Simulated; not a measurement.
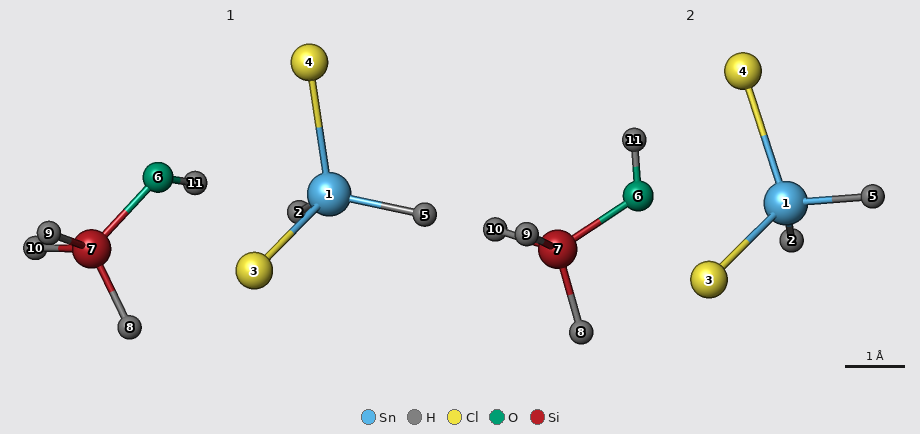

Two geometries of SnSiH$_{6}$OCl$_{2}$, drawn at one scale. One is the start of a relaxation, the other its converged end. A ball-and-stick model, seen from a free direction.

Level of theory: RKS PBE0-D4/def2-SVP. Set-up: no spin polarisation; force threshold 0.03 eV/Å; at most 50 steps.

Question: Which of the two is the end point?

Answer: Structure 2 is the relaxed one. The run was meant to prepare an end point of a later path (reaction) calculation, from a guessed geometry; whether the relaxed structure still is that end point isn't judged here. The largest move after the best rigid fit is that of H11, 1.08 Å. Largest moves by element: H 1.08 Å, Cl 0.79 Å, O 0.49 Å, Sn 0.22 Å, Si 0.10 Å. Among the contacts that change: Sn1–O6 3.156 → 2.781 Å, Sn1–Cl4 2.336 → 2.374 Å, Sn1–H2 1.730 → 1.696 Å, O6–H11 0.982 → 0.967 Å. Bond angles that change, for instance: O6–Si7–H9 106.5° → 112.2°, O6–Si7–H8 111.3° → 105.9°, Cl4–Sn1–H5 106.9° → 101.4°. Among other motions, groups turn about O6–Si7 by about 130°. After 20 geometry steps the energy has fallen by 0.297 eV. The largest force component goes from 0.69 to 0.023 eV/Å. The run took 49 s on 4 threads of Arm Neoverse V2, on a shared host, peak memory 0.36 GiB.
